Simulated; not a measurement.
A series of calculations on C2H7NO2Se

### Relaxation

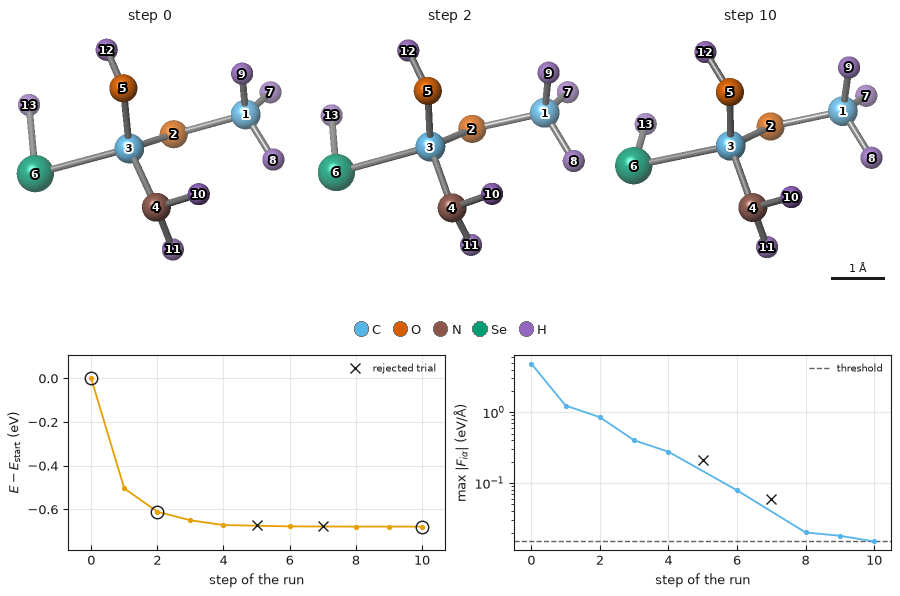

Frames of a relaxation of C₂H₇NO₂Se, marked on the history of the run. A ball-and-stick model, seen at a tilt.

The run was meant to prepare an end point of a later path (inversion) calculation, from a guessed geometry; whether the relaxed structure still is that end point isn't judged here.

Level of theory: RKS B3LYP-D4/def2-SVP. Set-up: no spin polarisation; force threshold 0.015 eV/Å; at most 40 steps.

What happens along the run?

After 8 accepted moves (10 points after the start) the energy has fallen by 0.679 eV. Largest force component: 4.9 eV/Å at the start, 0.015 eV/Å at the end. The line search rejected the trial steps at points 5, 7 of the run, counted from 0. The atom that moves furthest after the best rigid fit is H13 (0.60 Å). Largest moves by element: H 0.60 Å, O 0.25 Å, Se 0.15 Å, C 0.13 Å, N 0.10 Å. Some distances before and after: N4–H11 1.123 → 1.016 Å, Se6–H13 1.564 → 1.475 Å, C3–N4 1.508 → 1.420 Å, C3–Se6 1.946 → 2.016 Å. Among the angles between lasting bonds that change: C3–N4–H11 103.8° → 112.3°, O2–C3–Se6 109.8° → 103.6°, H10–N4–H11 107.3° → 112.0°. Among other motions, groups turn about C3–Se6 by about 30°. From step 0 to 2: H13 moves most (0.29 Å), energy −0.610 eV. From step 2 to 10: H13 moves most (0.35 Å), energy −0.068 eV.

### Relaxation

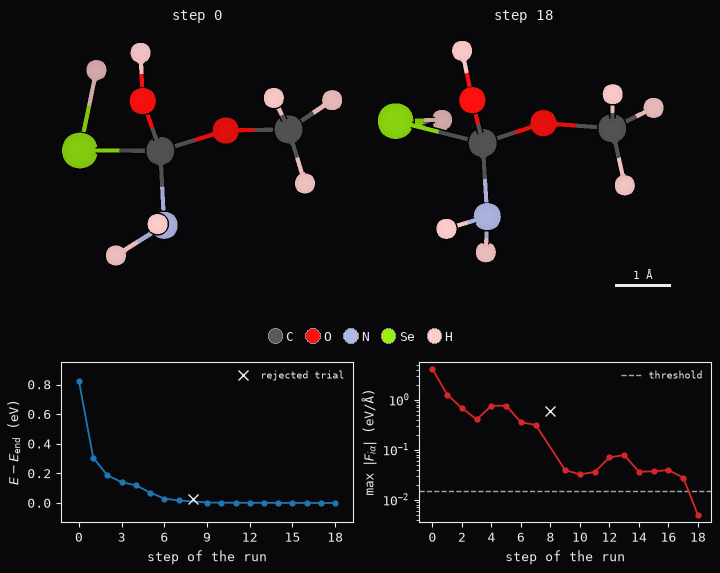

First and last geometry of a relaxation of C₂H₇NO₂Se, with the history of the run. A ball-and-stick model, seen at a tilt.

The run was meant to prepare an end point of a later path (inversion) calculation, from a guessed geometry; whether the relaxed structure still is that end point isn't judged here.

The calculation used RKS B3LYP-D4/def2-SVP. Settings: no spin polarisation; force threshold 0.015 eV/Å; at most 40 steps.

> Read the history and describe the run.

It converged. The energy falls by 0.822 eV in 17 accepted moves (18 points after the start). The largest force component goes from 4.1 to 0.0049 eV/Å. The line search rejected the trial step at point 8 of the run, counted from 0. The largest move after the best rigid fit is that of an H atom, 1.09 Å. By element the largest moves are H 1.09 Å, Se 0.63 Å, O 0.34 Å, C 0.31 Å, N 0.18 Å. Some distances before and after: C–Se 1.946 → 2.074 Å, H–N 1.123 → 1.017 Å, H–Se 1.564 → 1.473 Å, C–N 1.508 → 1.416 Å. Bond angles that change, for instance: C–N–H 103.8° → 111.3°, O–C–Se 109.8° → 102.9°, N–C–Se 108.7° → 114.8°. Among other motions, groups turn about C–Se by about 70°, C–N by about 55°.

### Path

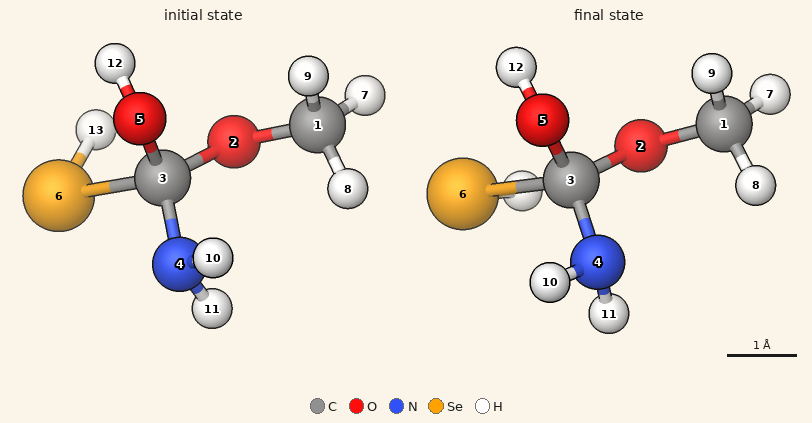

The two relaxed end points of a path for C₂H₇NO₂Se. A ball-and-stick model, seen at a tilt.

Method: RKS B3LYP-D4/def2-SVP.

Input
```yaml
crystal:
  periodic: [false, false, false]
  atoms:
    - { symbol: C, position_ang: [-0.011876, -1.357521, -0.946711] }
    - { symbol: O, position_ang: [-0.684702, -0.182052, -0.530794] }
    - { symbol: C, position_ang: [0.035279, 0.638979, 0.366652] }
    - { symbol: "N", position_ang: [0.389283, 0.055228, 1.611821] }
    - { symbol: O, position_ang: [1.22166, 1.08389, -0.197766] }
    - { symbol: Se, position_ang: [-1.242595, 2.148551, 0.757781] }
    - { symbol: H, position_ang: [-0.678567, -1.86995, -1.653137] }
    - { symbol: H, position_ang: [0.1927, -2.034861, -0.097616] }
    - { symbol: H, position_ang: [0.943773, -1.126655, -1.447038] }
    - { symbol: H, position_ang: [1.263358, -0.463756, 1.557491] }
    - { symbol: H, position_ang: [-0.361972, -0.506153, 2.001725] }
    - { symbol: H, position_ang: [0.996483, 1.653751, -0.945926] }
    - { symbol: H, position_ang: [-2.042523, 1.925847, -0.46168] }
basis:
  gaussian: { orbitals: def2-SVP }
hamiltonian:
  xc: b3lyp
  dispersion: d4
neb:
  order_check: false
  images: 7
  f_tol: 0.03
  max_iterations: 32
  initial_path: idpp
  final_atoms:
    - { symbol: C, position_ang: [-0.03741985, -1.39441988, -1.07312402] }
    - { symbol: O, position_ang: [-0.63621731, -0.18396599, -0.6142847] }
    - { symbol: C, position_ang: [0.12428368, 0.54690935, 0.29000355] }
    - { symbol: "N", position_ang: [0.40289767, -0.19727555, 1.46235182] }
    - { symbol: O, position_ang: [1.34652196, 0.96894504, -0.21002327] }
    - { symbol: Se, position_ang: [-1.02196314, 2.24846284, 0.59094822] }
    - { symbol: H, position_ang: [-0.72877612, -1.81478897, -1.81545398] }
    - { symbol: H, position_ang: [0.11076825, -2.10858036, -0.24840382] }
    - { symbol: H, position_ang: [0.93841354, -1.19881116, -1.54657562] }
    - { symbol: H, position_ang: [1.06207341, 0.28915229, 2.06538877] }
    - { symbol: H, position_ang: [-0.44744088, -0.40342582, 1.97993343] }
    - { symbol: H, position_ang: [1.16033101, 1.58231228, -0.93556503] }
    - { symbol: H, position_ang: [-2.25317122, 1.63078394, 0.06960666] }
```

Command:
```bash
dft run input.yaml --threads 2 --pin off --max-ram 3072MiB --backend cpu --events-out ev --progress --plain --runs-dir out
```

Question: Predict the minimum-energy path and its barrier.

Answer: The highest point, image 3, lies 0.049 eV above the start and 0.122 eV above the end; the end is at −0.073 eV relative to the start. The motion is an umbrella inversion at N4. No bond forms or breaks between the ends. Bond angles that change up to the highest image, for instance: H10–N4–H11 112.0° → 120.3°, C3–N4–H11 112.3° → 119.7°. The band converged in 12 iterations. The largest component of the band force went from 0.66 to 0.022 eV/Å. The climbing image converged on the top of the path. Its vibrational analysis gives one imaginary mode (472i cm⁻¹), as a transition state must have.

Energies of the converged images:

```
image  path (Å)  E (eV)
    0      0.00   0.000
    1      0.23   0.002
    2      0.46   0.019
    3      0.70   0.049
    4      0.98  -0.015
    5      1.26  -0.063
    6      1.54  -0.069
    7      1.82  -0.071
    8      2.10  -0.073
```

The geometry at the top of the path:

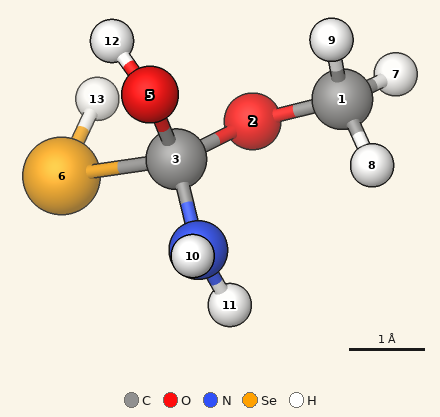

The run took 7.8 min on 2 threads of Intel(R) Xeon(R) CPU @ 2.80GHz (Skylake/Cascade Lake), on a shared host, peak memory 0.45 GiB.
